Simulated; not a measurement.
# C6H12 (2-methyl-2-pentene) at B2PLYP/6-31G(d) (spherical functions)

What is the electronic atomisation energy of C6H12 (2-methyl-2-pentene) at B2PLYP/6-31G* (spherical functions)? 

The calculation is run with an electronic-structure code.

30 further runs of the same task are left out: 30 set aside as unsound or not needed. Runs told in other sessions of the task aren't counted.

## 1. The molecule

C6H12 has 18 atoms, charge 0, and is taken as a singlet. SMILES: `CCC=C(C)C`. The coordinates come from a PBE0-D4/def2-TZVP relaxation. This is one conformer, not always the lowest.

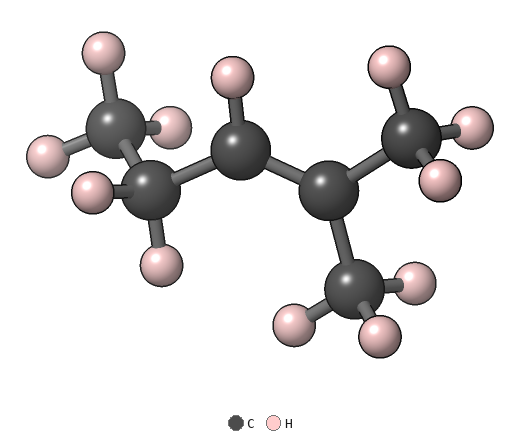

The structure, seen from a chosen angle (carbon dark grey, hydrogen pink).

## 2. A single-point energy at B2PLYP/6-31G(d) (spherical functions)

Input file job.yaml:

```yaml
crystal:
  periodic: [false, false, false]
  atoms:
    - symbol: C
      position_ang: [-2.230750, -1.211070, -0.510360]
    - symbol: C
      position_ang: [-0.864800, -1.348630, 0.154700]
    - symbol: C
      position_ang: [-0.334910, -0.036660, 0.630310]
    - symbol: C
      position_ang: [0.760260, 0.610360, 0.229960]
    - symbol: C
      position_ang: [1.125490, 1.937900, 0.818880]
    - symbol: C
      position_ang: [1.715500, 0.110790, -0.807700]
    - symbol: H
      position_ang: [-2.951700, -0.745670, 0.167130]
    - symbol: H
      position_ang: [-2.629270, -2.185060, -0.804680]
    - symbol: H
      position_ang: [-2.166670, -0.584650, -1.403210]
    - symbol: H
      position_ang: [-0.167480, -1.828180, -0.535470]
    - symbol: H
      position_ang: [-0.956770, -2.025990, 1.012780]
    - symbol: H
      position_ang: [-0.945600, 0.450220, 1.390780]
    - symbol: H
      position_ang: [2.114190, 1.898920, 1.289650]
    - symbol: H
      position_ang: [0.402210, 2.260280, 1.569290]
    - symbol: H
      position_ang: [1.181860, 2.708720, 0.042260]
    - symbol: H
      position_ang: [2.717360, -0.008110, -0.380790]
    - symbol: H
      position_ang: [1.810730, 0.839260, -1.620120]
    - symbol: H
      position_ang: [1.420330, -0.842400, -1.243430]
basis:
  gaussian:
    orbitals: 6-31G_st_-spherical.json
hamiltonian:
  xc: {name: B2PLYP}
correlation:
  frozen_orbitals: {C: 1, H: 0}
accuracy: high
output:
  orbitals: {seedname: orbitals}
```

The basis set 6-31G* is read from a file made from the Basis Set Exchange's data (not shown).

The run is started by

```sh
dft run job.yaml --threads 1 --pin off --max-ram 3480MiB --events-out events.jsonl --progress --plain --runs-dir runs
```

Output:

```text
Warning: RAYON_NUM_THREADS=1 ignored (pool sized by the plan → 1); use --threads N
Functional definition: B2PLYP
  name "B2PLYP"
  parameter a = 0.53
  parameter c = 0.27
  exchange = (1 - a)*b88_x + a*exact_x
  correlation = (1 - c)*lyp_c + c*(mp2_os + mp2_ss)
2815 factors; integrals over basis functions are off by at most 7.2e-9 eV
mean field evaluation 1: about -6397.0785 eV, gradient 4.5e1 eV
mean field evaluation 2: about -6397.0700 eV, gradient 4.5e1 eV
mean field evaluation 4: about -6402.1978 eV, gradient 1.9e0 eV
mean field evaluation 8: about -6402.2093 eV, gradient 8.4e-2 eV
mean field evaluation 16: about -6402.2093 eV, gradient 4.0e-6 eV
mean field -6402.20929003 eV, -235.2768518352 hartree, gradient 2.3e-8 eV, S^2 0.000000; 0 other end points of the search recorded, 0 dependent functions left out
6 core orbitals not correlated: weight in the atoms' cores, before any rotation towards them, 1.000 or more for the frozen orbitals, at most 0.000 for the correlated occupied ones
reference -6402.20931741 eV, -235.2768528414 hartree; 18, 18 occupied and 84, 84 virtual orbitals, 2815 factors
second order -25.76085813 eV of doubles, -0.00000000 eV of singles
Total energy: -6409.16474910 eV, -235.5324602415 hartree
```

Run time: 22 s. Hardware: 1 thread of Arm Neoverse V1, shared host; peak memory 0.46 GiB.

## 3. The C atom at the same level

Input file job.yaml:

```yaml
crystal:
  periodic: [false, false, false]
  atoms:
    - {symbol: C, position_ang: [0.000000, 0.000000, 0.000000]}
basis:
  gaussian: {orbitals: 6-31G_st_-spherical.json}
hamiltonian: {xc: {name: B2PLYP}}
accuracy: high
correlation: {frozen_orbitals: {C: 1}}
magnetization: {spin_polarized: true, initial_magnetization: 2}
```

The basis set 6-31G* is read from a file made from the Basis Set Exchange's data (not shown).

Run the same way, it converges to -37.80871 Eh (log not shown).

## 4. The H atom at the same level

Input file run.yaml:

```yaml
crystal:
  periodic: [false, false, false]
  atoms:
    - {symbol: H, position_ang: [0.000000, 0.000000, 0.000000]}
basis:
  gaussian: {orbitals: "6-31G*"}
magnetization: {spin_polarized: true, initial_magnetization: 1}
hamiltonian: {xc: {name: B2PLYP}}
correlation: {frozen_orbitals: {H: 0}}
accuracy: high
```

The run is started by

```sh
dft run run.yaml --threads 1 --pin off --max-ram 3480MiB --events-out events.jsonl --progress --plain --runs-dir runs
```

Output, cut to the lines that bear on the results:

```text
Warning: RAYON_NUM_THREADS=1 ignored (pool sized by the plan → 1); use --threads N
[... 6 set-up lines as earlier in the session ...]
3 factors; integrals over basis functions are off by at most 5.4e-10 eV
mean field evaluation 1: about -13.5158 eV, gradient 8.3e-1 eV
mean field evaluation 2: about -13.5155 eV, gradient 8.2e-1 eV
mean field evaluation 4: about -13.5218 eV, gradient 8.4e-6 eV
mean field evaluation 8: about -13.5218 eV, gradient 8.9e-9 eV
mean field -13.52181500 eV, -0.4969175357 hartree, gradient 4.6e-8 eV, S^2 0.750000; 0 other end points of the search recorded, 0 dependent functions left out
reference -13.52182647 eV, -0.4969179572 hartree; 1, 0 occupied and 1, 2 virtual orbitals, 3 factors
second order 0.00000000 eV of doubles, -0.00000000 eV of singles
Total energy: -13.52182647 eV, -0.4969179572 hartree
```

Wall time 0.12 s (1 thread of Arm Neoverse V1, shared host).

## 5. What came out

Level: B2PLYP/6-31G* (spherical functions), 6 core orbitals frozen.

| quantity | value |
| --- | --- |
| molecule: total energy | -235.53246 Eh |
| molecule: HOMO energy (SCF part's orbitals) | -7.30 eV |
| molecule: LUMO energy (SCF part's orbitals) | 2.73 eV |
| molecule: HOMO–LUMO gap (SCF part's orbitals) | 10.04 eV |
| C atom: total energy | -37.80871 Eh |
| C atom: ⟨S²⟩ | 2.003 |
| H atom: total energy | -0.49692 Eh |
| H atom: ⟨S²⟩ | 0.750 |
| electronic atomisation energy | 73.939 eV |

What this shows: Taking the molecule apart into free atoms costs 73.94 eV (7134 kJ/mol), before zero-point energy and without spin-orbit coupling.
